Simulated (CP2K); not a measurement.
# B 1s spectrum of borane carbonyl

The B K edge of one free molecule of borane carbonyl (CH₃BO), computed by linear-response time-dependent DFT in CP2K (PBE with 45 % exact exchange, aug-cc-pVTZ basis) at a relaxed geometry; the core level is corrected by the GW2X method. Each line is drawn as a Gaussian of 0.5 eV full width. The dashed line marks the ionisation threshold.

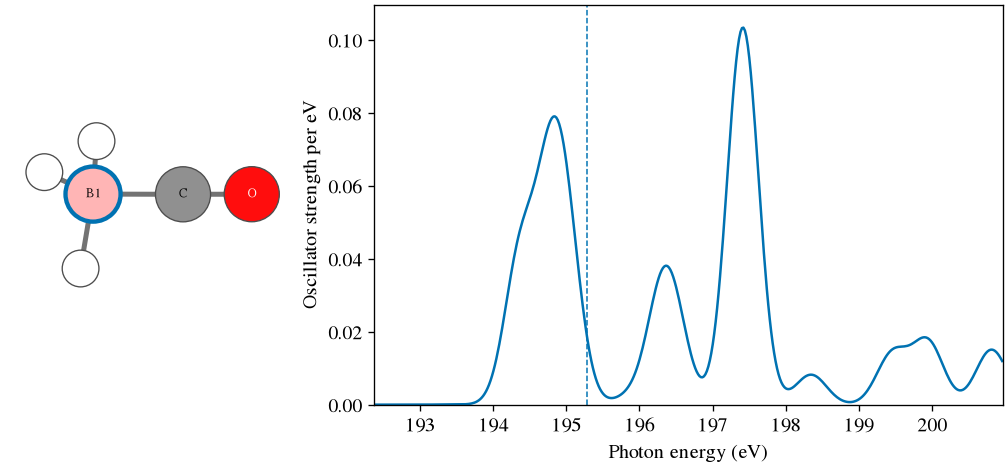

The first maximum lies at 194.8 eV, 0.4 eV below the threshold at 195.3 eV. Vibrations and relativity are left out; lines and thresholds can be off by up to about 3 eV. Above the threshold the continuum is cut into single lines by the finite basis, so their positions mean little.

Cost of the run (CP2K, core-level spectrum, PBEh(45%), all-electron, CH3BO, 6 atoms, basis aug-cc-pVTZ): 27 s of wall time on 2 threads of Arm Neoverse V2, shared host.
